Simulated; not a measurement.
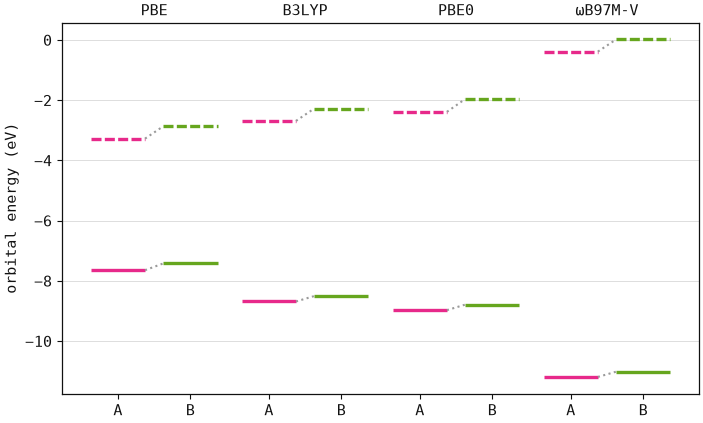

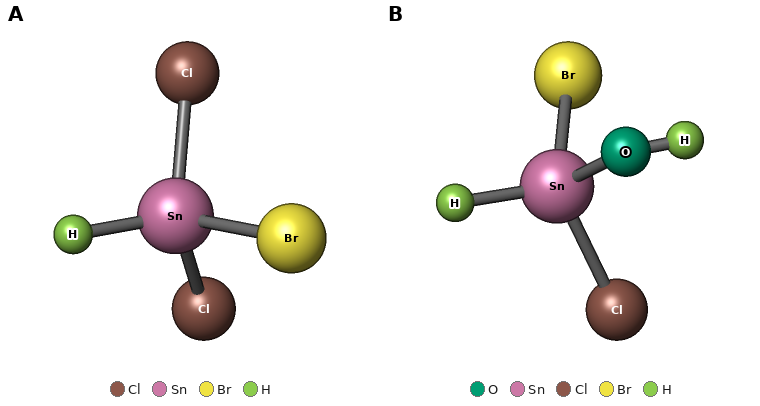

One change: A, SnHBrCl₂ (SMILES [Cl][SnH]([Cl])[Br]), becomes B, SnH₂OBrCl (SMILES [OH][Sn@H]([Cl])[Br]). Cl on Sn is replaced by OH. HOMO (solid) and LUMO (dashed) computed in def2-TZVPP at PBE0-D4/def2-TZVP geometries, both minima by their frequencies, gas phase. Empty levels above zero depend strongly on the basis.

What does the change do to HOMO and LUMO?

Answer. PBE: the HOMO rises by 0.22 eV, the LUMO rises by 0.41 eV, and the separation goes from 4.37 to 4.55 eV. B3LYP: the HOMO rises by 0.18 eV, the LUMO rises by 0.41 eV, and the separation goes from 6.00 to 6.23 eV. PBE0: the HOMO rises by 0.18 eV, the LUMO rises by 0.42 eV, and the separation goes from 6.59 to 6.83 eV. ωB97M-V: the HOMO rises by 0.17 eV, the LUMO rises by 0.40 eV, and the separation goes from 10.81 to 11.03 eV.

Do the functionals agree on the effect?

Answer. They agree on the direction for both levels; the HOMO shift lies between 0.17 and 0.22 eV and the LUMO shift between 0.40 and 0.42 eV, while the separations themselves differ by up to 6.5 eV between functionals.

Note: core potentials past krypton; spin-orbit coupling is left out, and with Sn it can shift these values.
